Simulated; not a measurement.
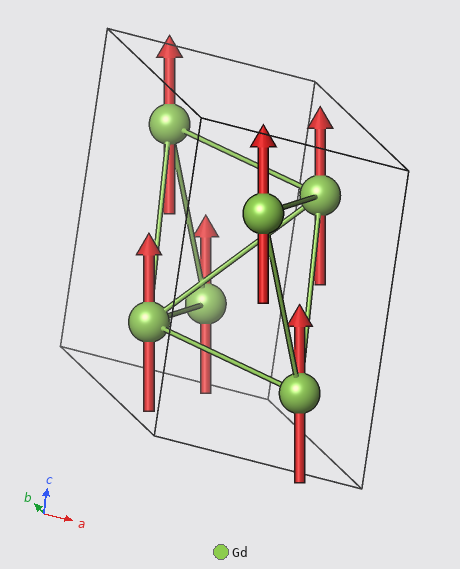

Drawn in the ball-and-stick manner and seen slightly off an axis. The edges of the cell (the run's own, in a reduced setting) are marked. Arrows are the site magnetic moments above 0.25 μB; longer means larger, and red and blue are up and down (without spin-orbit coupling the axis itself is arbitrary).

This is the state reached for Gd. The numbers come from DFT LDA+U, scalar-relativistic, plane waves, PAW, using a plane-wave cutoff of 420 eV, k-points about 0.20 Å⁻¹ apart, Gaussian smearing of 0.05 eV, U_eff = 6.00 eV on Gd f, collinear spins.

> Which kind of magnetic order is this?

Ferromagnetic (within this cell). Site moments: 4 Gd +7.5 μB. The net spin moment of the whole cell is 31.0 μB, including what lies between the atoms and on sites without an arrow.

Starting structure: the standard structure of this element. Earlier steps of the study, as a rule a relaxation of our own, may have changed the cell and positions, so they can lie some per cent off the listed ones. The program was used for an electronic-structure calculation on it.

Timing: the LDA+U single point behind this (4 atoms in its input) needed 13 s (wall time) on 4 threads of AMD EPYC 9R45 (Zen 5), with a peak memory of 2.5 GiB. Command: `dft run input.yaml --threads 4 --pin off --max-ram 9216MiB --backend cpu --events-out ev --progress --plain --runs-dir out`. The host was shared with other jobs. The program was a development build.
